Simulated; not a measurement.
# C₃H₄O₃: geometry and frequencies at several levels

Wanted for C₃H₄O₃: geometry and frequencies at several levels.

Computed with an electronic-structure code (the levels named in each step, unless a step's input says otherwise).

## (1) Starting point

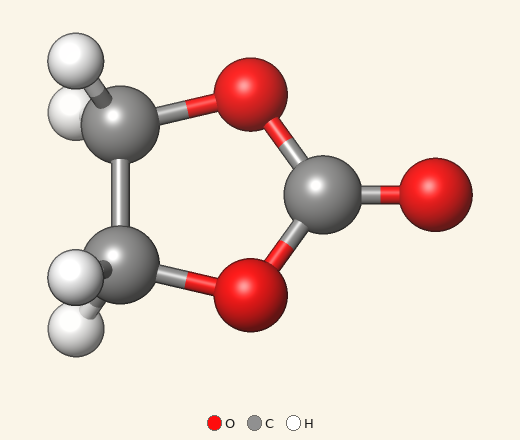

The starting structure, seen from a chosen angle (oxygen red, carbon grey, hydrogen white).

As a file:

```xyz
10

O     1.9414    0.1352   -0.0692
C     0.7611    0.0530   -0.0260
O     0.0803   -1.1033    0.0618
C    -1.3127   -0.8634    0.0885
C    -1.4225    0.6728    0.0063
O    -0.0777    1.1035   -0.0619
H    -1.7755   -1.3698   -0.7605
H    -1.7208   -1.2663    1.0210
H    -1.8915    1.1144    0.8875
H    -1.9461    1.0104   -0.8939
```

## (2) A rough first relaxation, PBE-D4/def2-SVP

This run stands in another session on the same molecule. It ended at:

```xyz
10

O     1.9834    0.1382   -0.0699
C     0.7894    0.0550   -0.0273
O     0.0883   -1.1161    0.0617
C    -1.3158   -0.8671    0.0906
C    -1.4263    0.6760    0.0045
O    -0.0717    1.1172   -0.0629
H    -1.7945   -1.3827   -0.7671
H    -1.7390   -1.2789    1.0298
H    -1.9112    1.1249    0.8956
H    -1.9666    1.0201   -0.9013
```

## (3) Relaxation, HF/STO-3G

Input file input.yaml:

```yaml
crystal:
  periodic: [false, false, false]
  atoms:
    - { symbol: O, position_ang: [1.98340081, 0.13817474, -0.06993898] }
    - { symbol: C, position_ang: [0.78942198, 0.05501978, -0.02728941] }
    - { symbol: O, position_ang: [0.08830028, -1.11607477, 0.06166637] }
    - { symbol: C, position_ang: [-1.31578073, -0.86710878, 0.09060463] }
    - { symbol: C, position_ang: [-1.42631993, 0.6759752, 0.00448885] }
    - { symbol: O, position_ang: [-0.07167482, 1.11718116, -0.06287567] }
    - { symbol: H, position_ang: [-1.79454776, -1.38269888, -0.76713506] }
    - { symbol: H, position_ang: [-1.73899229, -1.27886427, 1.0298242] }
    - { symbol: H, position_ang: [-1.91123794, 1.12486306, 0.89561332] }
    - { symbol: H, position_ang: [-1.96661962, 1.02011275, -0.90129825] }
basis:
  gaussian: { orbitals: STO-3G }
hamiltonian:
  xc: hf
relax:
  f_tol: 0.002
  max_steps: 150
```

Started as:

```bash
$ dft run input.yaml --threads 4 --pin off --max-ram 10240MiB --backend cpu --events-out ev --progress --plain --runs-dir out
```

The log of the run, cut to the lines that bear on the results:

```text
Warning: RAYON_NUM_THREADS=4 ignored (pool sized by the plan → 4); use --threads N
[...]
Functional definition: HF
[...]
541 factors; integrals over basis functions are off by at most 1.1e-5 eV
[...]
mean field -9145.58167516 eV, -336.0939274641 hartree, gradient 1.2e-5 eV, S^2 0.000000; 0 other end points of the search recorded, 0 dependent functions left out
[...]
reference -9145.58167516 eV, -336.0939274641 hartree; 23, 23 occupied and 11, 11 virtual orbitals, 541 factors
relax step   1: F+E_penalty+E_count = -9145.58167516 eV  Δ(F+E_penalty+E_count) = +0.000e0 eV  max|allowed force component| = 2.172e0 eV/Å  Δτ_max = 0.0000 Å  (30 SCF iters, accepted)
[...]
Atom 2 at     0.095002    -1.156998     0.063851 Å, force     0.000594     0.000094     0.000090 eV/Å
Atom 3 at    -1.313293    -0.870157     0.090678 Å, force    -0.000339    -0.001150     0.000173 eV/Å
Atom 4 at    -1.424291     0.679336     0.004194 Å, force    -0.000478     0.001068    -0.000176 eV/Å
Atom 5 at    -0.070875     1.158633    -0.065301 Å, force     0.000626     0.000017     0.000091 eV/Å
Atom 6 at    -1.801878    -1.360925    -0.756358 Å, force     0.000145     0.000158    -0.000246 eV/Å
Atom 7 at    -1.747136    -1.258013     1.017169 Å, force     0.000123     0.000146     0.000260 eV/Å
Atom 8 at    -1.916241     1.101788     0.885418 Å, force     0.000160    -0.000195     0.000284 eV/Å
Atom 9 at    -1.970862     0.998852    -0.888111 Å, force     0.000151    -0.000069    -0.000234 eV/Å
Dipole moment:    -0.807758    -0.056290     0.028199 e Å
```

Run time: 9.3 s. Hardware: 4 threads of AMD EPYC (Zen 3), shared host; peak memory 0.098 GiB.

Relaxation path:

| step | energy from step 1 (eV) | largest force component (eV/Å) |
| --- | --- | --- |
| 1 | 0.0000 | 2.1722 |
| 2 | -0.1121 | 0.5932 |
| 3 | -0.1194 | 0.0765 |
| 4 | -0.1194 | 0.0664 |
| 5 | -0.1195 | 0.0099 |
| 6 | -0.1195 | 0.0015 |

Step 1 is the start. Step 4 was tried and not accepted.

Before: Bond lengths: O1–C2 1.198 Å, C2–O3 1.368 Å, O3–C4 1.426 Å, C4–C5 1.549 Å, C2–O6 1.368 Å, C5–O6 1.426 Å, C4–H7 1.109 Å, C4–H8 1.109 Å, C5–H9 1.109 Å, C5–H10 1.109 Å. Angles (14 of 17 angles, heavy atoms first): O1–C2–O3 124.9°, O1–C2–O6 124.9°, O3–C2–O6 110.1°, C2–O3–C4 110.9°, O3–C4–C5 104.1°, C4–C5–O6 104.1°, C2–O6–C5 110.9°, O3–C4–H7 109.1°, O3–C4–H8 109.1°, C5–C4–H7 112.9°, C5–C4–H8 112.9°, C4–C5–H9 112.9°, C4–C5–H10 112.9°, O6–C5–H9 109.1°.

After: Bond lengths: O1–C2 1.209 Å, C2–O3 1.400 Å, O3–C4 1.437 Å, C4–C5 1.556 Å, C2–O6 1.400 Å, C5–O6 1.437 Å, C4–H7 1.094 Å, C4–H8 1.094 Å, C5–H9 1.094 Å, C5–H10 1.094 Å. Angles (14 of 17 angles, heavy atoms first): O1–C2–O3 123.9°, O1–C2–O6 123.9°, O3–C2–O6 112.3°, C2–O3–C4 108.4°, O3–C4–C5 105.5°, C4–C5–O6 105.5°, C2–O6–C5 108.4°, O3–C4–H7 109.5°, O3–C4–H8 109.5°, C5–C4–H7 111.8°, C5–C4–H8 111.8°, C4–C5–H9 111.8°, C4–C5–H10 111.8°, O6–C5–H9 109.5°.

## (4) Frequencies, HF/STO-3G

Input file input.yaml:

```yaml
crystal:
  periodic: [false, false, false]
  atoms:
    - { symbol: O, position_ang: [1.99536374, 0.13902468, -0.07000313] }
    - { symbol: C, position_ang: [0.79016135, 0.0550408, -0.02787714] }
    - { symbol: O, position_ang: [0.09500167, -1.15699825, 0.06385118] }
    - { symbol: C, position_ang: [-1.31329331, -0.8701574, 0.09067821] }
    - { symbol: C, position_ang: [-1.42429141, 0.67933569, 0.00419405] }
    - { symbol: O, position_ang: [-0.07087533, 1.15863273, -0.06530136] }
    - { symbol: H, position_ang: [-1.80187791, -1.36092484, -0.75635803] }
    - { symbol: H, position_ang: [-1.74713553, -1.25801302, 1.01716905] }
    - { symbol: H, position_ang: [-1.91624149, 1.10178794, 0.88541811] }
    - { symbol: H, position_ang: [-1.97086179, 0.99885166, -0.88811093] }
basis:
  gaussian: { orbitals: STO-3G }
hamiltonian:
  xc: hf
phonons: {}
```

Started as:

```bash
$ dft run input.yaml --threads 4 --pin off --max-ram 10240MiB --backend cpu --events-out ev --progress --plain --runs-dir out
```

The log of the run, cut to the lines that bear on the results:

```text
Warning: RAYON_NUM_THREADS=4 ignored (pool sized by the plan → 4); use --threads N
[...]
[... 1 set-up line as earlier in the session ...]
[...]
538 factors; integrals over basis functions are off by at most 8.7e-6 eV
[...]
mean field -9145.70116800 eV, -336.0983187451 hartree, gradient 1.3e-5 eV, S^2 0.000000; 0 other end points of the search recorded, 0 dependent functions left out
[...]
reference -9145.70116800 eV, -336.0983187451 hartree; 23, 23 occupied and 11, 11 virtual orbitals, 538 factors
[...]
538 factors; integrals over basis functions are off by at most 8.7e-6 eV
[...]
WARN: phonons: modes at or below zero, which the zero-point energy, F, S and C_V leave out: 1, the lowest at -19.93 cm⁻¹. A minimum has none, and a first-order saddle one
[...]
Atom 7 at    -1.747136    -1.258013     1.017169 Å, force     0.000138     0.000140     0.000263 eV/Å
Atom 8 at    -1.916241     1.101788     0.885418 Å, force     0.000150    -0.000201     0.000280 eV/Å
Atom 9 at    -1.970862     0.998852    -0.888111 Å, force     0.000154    -0.000075    -0.000234 eV/Å
Dipole moment:    -0.807757    -0.056290     0.028199 e Å
Vibrations: -19.93 131.17 530.05 696.45 764.84 854.78 965.62 967.93 1144.81 1255.16 1287.28 1374.97 1392.60 1443.93 1464.95 1607.87 1634.71 1807.46 1821.44 2157.78 3584.56 3589.18 3697.36 3703.09 cm⁻¹, zero-point energy 2.348136 eV
```

It took 56 s on 4 threads of AMD EPYC (Zen 3), shared host; peak memory 0.093 GiB.

Harmonic frequencies (cm⁻¹; negative: imaginary): -20, 131, 530, 696, 765, 855, 966, 968, 1145, 1255, 1287, 1375, 1393, 1444, 1465, 1608, 1635, 1807, 1821, 2158, 3585, 3589, 3697, 3703.

## (5) Relaxation, HF/6-31G*

Input file input.yaml:

```yaml
crystal:
  periodic: [false, false, false]
  atoms:
    - { symbol: O, position_ang: [1.98340081, 0.13817474, -0.06993898] }
    - { symbol: C, position_ang: [0.78942198, 0.05501978, -0.02728941] }
    - { symbol: O, position_ang: [0.08830028, -1.11607477, 0.06166637] }
    - { symbol: C, position_ang: [-1.31578073, -0.86710878, 0.09060463] }
    - { symbol: C, position_ang: [-1.42631993, 0.6759752, 0.00448885] }
    - { symbol: O, position_ang: [-0.07167482, 1.11718116, -0.06287567] }
    - { symbol: H, position_ang: [-1.79454776, -1.38269888, -0.76713506] }
    - { symbol: H, position_ang: [-1.73899229, -1.27886427, 1.0298242] }
    - { symbol: H, position_ang: [-1.91123794, 1.12486306, 0.89561332] }
    - { symbol: H, position_ang: [-1.96661962, 1.02011275, -0.90129825] }
basis:
  gaussian: { orbitals: "6-31G*" }
hamiltonian:
  xc: hf
relax:
  f_tol: 0.002
  max_steps: 150
```

Started as:

```bash
$ dft run input.yaml --threads 4 --pin off --max-ram 10240MiB --backend cpu --events-out ev --progress --plain --runs-dir out
```

The log of the run, cut to the lines that bear on the results:

```text
Warning: RAYON_NUM_THREADS=4 ignored (pool sized by the plan → 4); use --threads N
[...]
[... 1 set-up line as earlier in the session ...]
[...]
1048 factors; integrals over basis functions are off by at most 2.9e-4 eV
[...]
mean field -9266.19071396 eV, -340.5262278883 hartree, gradient 2.8e-5 eV, S^2 0.000000; 0 other end points of the search recorded, 0 dependent functions left out
[...]
reference -9266.19071396 eV, -340.5262278883 hartree; 23, 23 occupied and 75, 75 virtual orbitals, 1048 factors
[...]
Atom 5 at    -0.079142     1.086360    -0.060836 Å, force    -0.000597     0.000012     0.000009 eV/Å
Atom 6 at    -1.768589    -1.366530    -0.749235 Å, force     0.000301     0.000370    -0.000283 eV/Å
Atom 7 at    -1.714281    -1.264488     1.008749 Å, force     0.000407     0.000336     0.000208 eV/Å
Atom 8 at    -1.884616     1.111884     0.876046 Å, force     0.000430    -0.000252     0.000230 eV/Å
Atom 9 at    -1.938724     1.009888    -0.881947 Å, force     0.000370    -0.000351    -0.000255 eV/Å
Dipole moment:    -1.246440    -0.086861     0.043492 e Å
```

It took 23 s on 4 threads of AMD EPYC (Zen 3), shared host; peak memory 0.2 GiB.

Relaxation path:

```
step  E - E(step 1) (eV)  largest force component (eV/Å)
   1              0.0000                          3.0156
   2             -0.1825                          0.6541
   3             -0.1950                          0.1649
   4             -0.1952                          0.1213
   5             -0.1955                          0.0051
   6             -0.1955                          0.0061
   7             -0.1955                          0.0006
```

Step 1 is the start. Step 6 was tried and not accepted.

Before: Bond lengths: O1–C2 1.198 Å, C2–O3 1.368 Å, O3–C4 1.426 Å, C4–C5 1.549 Å, C2–O6 1.368 Å, C5–O6 1.426 Å, C4–H7 1.109 Å, C4–H8 1.109 Å, C5–H9 1.109 Å, C5–H10 1.109 Å. Angles (14 of 17 angles, heavy atoms first): O1–C2–O3 124.9°, O1–C2–O6 124.9°, O3–C2–O6 110.1°, C2–O3–C4 110.9°, O3–C4–C5 104.1°, C4–C5–O6 104.1°, C2–O6–C5 110.9°, O3–C4–H7 109.1°, O3–C4–H8 109.1°, C5–C4–H7 112.9°, C5–C4–H8 112.9°, C4–C5–H9 112.9°, C4–C5–H10 112.9°, O6–C5–H9 109.1°.

After: Bond lengths: O1–C2 1.173 Å, C2–O3 1.330 Å, O3–C4 1.410 Å, C4–C5 1.536 Å, C2–O6 1.330 Å, C5–O6 1.410 Å, C4–H7 1.080 Å, C4–H8 1.080 Å, C5–H9 1.080 Å, C5–H10 1.080 Å. Angles (14 of 17 angles, heavy atoms first): O1–C2–O3 124.9°, O1–C2–O6 124.9°, O3–C2–O6 110.2°, C2–O3–C4 111.7°, O3–C4–C5 103.2°, C4–C5–O6 103.2°, C2–O6–C5 111.7°, O3–C4–H7 108.8°, O3–C4–H8 108.8°, C5–C4–H7 113.2°, C5–C4–H8 113.2°, C4–C5–H9 113.2°, C4–C5–H10 113.2°, O6–C5–H9 108.8°.

## (6) Frequencies, HF/6-31G*

Input file input.yaml:

```yaml
crystal:
  periodic: [false, false, false]
  atoms:
    - { symbol: O, position_ang: [1.92684304, 0.13425106, -0.06758347] }
    - { symbol: C, position_ang: [0.75741215, 0.05275771, -0.02675975] }
    - { symbol: O, position_ang: [0.07651126, -1.08658971, 0.06029725] }
    - { symbol: C, position_ang: [-1.31493471, -0.86042973, 0.09016517] }
    - { symbol: C, position_ang: [-1.42452934, 0.6694763, 0.00476498] }
    - { symbol: O, position_ang: [-0.07914209, 1.08635982, -0.06083619] }
    - { symbol: H, position_ang: [-1.7685893, -1.36653012, -0.74923532] }
    - { symbol: H, position_ang: [-1.7142812, -1.26448775, 1.00874893] }
    - { symbol: H, position_ang: [-1.88461557, 1.11188426, 0.87604578] }
    - { symbol: H, position_ang: [-1.93872426, 1.00988816, -0.88194736] }
basis:
  gaussian: { orbitals: "6-31G*" }
hamiltonian:
  xc: hf
phonons: {}
```

Started as:

```bash
$ dft run input.yaml --threads 4 --pin off --max-ram 10240MiB --backend cpu --events-out ev --progress --plain --runs-dir out
```

The log of the run, cut to the lines that bear on the results:

```text
Warning: RAYON_NUM_THREADS=4 ignored (pool sized by the plan → 4); use --threads N
[...]
[... 1 set-up line as earlier in the session ...]
[...]
1045 factors; integrals over basis functions are off by at most 4.1e-4 eV
[...]
mean field -9266.38617162 eV, -340.5334108248 hartree, gradient 2.0e-5 eV, S^2 0.000000; 0 other end points of the search recorded, 0 dependent functions left out
[...]
reference -9266.38617162 eV, -340.5334108248 hartree; 23, 23 occupied and 75, 75 virtual orbitals, 1045 factors
[...]
1045 factors; integrals over basis functions are off by at most 4.2e-4 eV
[...]
WARN: phonons: modes at or below zero, which the zero-point energy, F, S and C_V leave out: 1, the lowest at -108.62 cm⁻¹. A minimum has none, and a first-order saddle one
[...]
Atom 7 at    -1.714281    -1.264488     1.008749 Å, force     0.000406     0.000334     0.000208 eV/Å
Atom 8 at    -1.884616     1.111884     0.876046 Å, force     0.000428    -0.000250     0.000230 eV/Å
Atom 9 at    -1.938724     1.009888    -0.881947 Å, force     0.000369    -0.000349    -0.000254 eV/Å
Dipole moment:    -1.246440    -0.086861     0.043492 e Å
Vibrations: -108.62 192.42 574.09 790.34 826.39 866.35 925.48 993.17 1063.95 1201.38 1273.90 1276.31 1325.35 1361.40 1368.57 1541.90 1578.65 1681.32 1697.51 2100.61 3269.31 3279.76 3312.36 3335.01 cm⁻¹, zero-point energy 2.221520 eV
```

Run time: 2 min. Hardware: 4 threads of AMD EPYC (Zen 3), shared host; peak memory 0.2 GiB.

Harmonic frequencies (cm⁻¹; negative: imaginary): -109, 192, 574, 790, 826, 866, 925, 993, 1064, 1201, 1274, 1276, 1325, 1361, 1369, 1542, 1579, 1681, 1698, 2101, 3269, 3280, 3312, 3335.

(Continued in part 2 of 3.)
